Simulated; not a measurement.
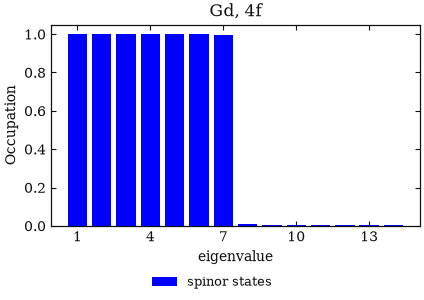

Eigenvalues of the local occupation matrix of the f shell (Löwdin-orthogonalised atomic projectors).

The input:

```
crystal:
  lattice:
    - [3.8784088049, 0.0, 0.0]
    - [-1.9392044024, 3.3588005513, 0.0]
    - [0.0, 0.0, 6.7088700539]
  atoms:
    - { symbol: Gd, position: [0.3333333333, 0.6666666667, 0.2812090933], spin: 7.0, spin_axis: [0.0, 0.0, 1.0] }
    - { symbol: Gd, position: [0.6666666667, 0.3333333333, 0.7187909067], spin: 7.0, spin_axis: [0.0, 0.0, 1.0] }
    - { symbol: O, position: [0.3333333333, 0.6666666667, 0.6294513057] }
    - { symbol: O, position: [0.6666666667, 0.3333333333, 0.3705486943] }
    - { symbol: S, position: [0.0, 0.0, 0.0] }
basis:
  ecutwfc: 420
  ecutrho_ratio: 4
kpoints:
  mp_grid: { grid: [4, 4, 2] }
hamiltonian:
  xc: pbe
  hubbard: { sites: [{ species: Gd, l: f, u_eff: 6.0 }] }
scf:
  occupations: { method: gaussian, width: 0.05 }
output:
  forces: true
  stress: true
  eigenvalues: true
  populations: true
  hubbard: { sites: [{ species: Gd, l: f }] }
  write_density: true
  write_potential: true
  elf: true
  volumetric_format: npy
magnetization:
  noncollinear: true
  spin_orbit: true
```

Launched with:
```bash
dft run input.yaml --threads 4 --pin off --max-ram 7168MiB --backend cpu --events-out ev --progress --plain --runs-dir out
```

Q: How many states of the shell are filled, counting eigenvalues over 0.6?

A: Counting eigenvalues over 0.6 as filled, Gd has 7 filled f states (f⁷); the eigenvalues sum to 7.0.

The run is magnetic, with a net spin moment of 13.9 μB a cell, so time reversal doesn't pair the spinor levels. The k mesh is coarse for this system. Open shells can settle in several states, and this one need not be the lowest.

Run time: a run of the PBE+U single point with spin-orbit coupling behind this (5 atoms in its input) took 18 s of wall time on 4 threads of Arm Neoverse V2, with a peak memory of 0.97 GiB. The host was shared, so the time is rough. The program was a development build.
